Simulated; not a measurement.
```
CELL_PARAMETERS angstrom
4.10643 0.00000 0.00000
0.00000 4.10643 0.00000
0.00000 0.00000 3.50438
ATOMIC_POSITIONS crystal
Sr 0.50000 0.50000 0.00000
Ta 0.00000 0.00000 0.50000
O 0.00000 0.50000 0.50000
O 0.50000 0.00000 0.50000
```

Space group P4/mmm; a generated structure, not necessarily the stable one; computed without spin polarisation.

The calculation used DFT PBE, scalar-relativistic, plane waves, PAW.

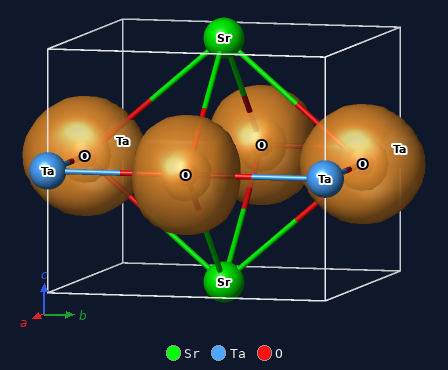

SrTaO2. Isosurface of the ELF at 0.7 (orange), seen slightly off an axis. Only the valence region is drawn (cores and ρ < 0.01 e/Å³ removed). Sticks mark near contacts.

Q: What do the ELF domains correspond to?

A: The ELF exceeds this value in two regions wrapped around O (the valence shell of each), counted in one cell of 4 atoms. Regions shared between cells count once.

Values along some short contacts:
Ta–O (2.05 Å): the ELF peaks at about 0.85 in the valence shell of O, 0.6 Å from its nucleus, and drops to about 0.15 between the two atoms: no shared electron pair shows on this line. Sr–O (2.70 Å): the ELF is about 0.05 at the midpoint (no shared electron pair shows on this line).

The PBE single point behind this (4 atoms in its input) needed 36 s on one thread of AMD EPYC 9R45 (Zen 5), with a peak memory of 0.54 GiB. Command: `dft run input.yaml --threads 1 --pin off --max-ram 2560MiB --backend cpu --events-out ev --progress --plain --runs-dir out`. The host was shared, so the time is rough. The program was a development build.
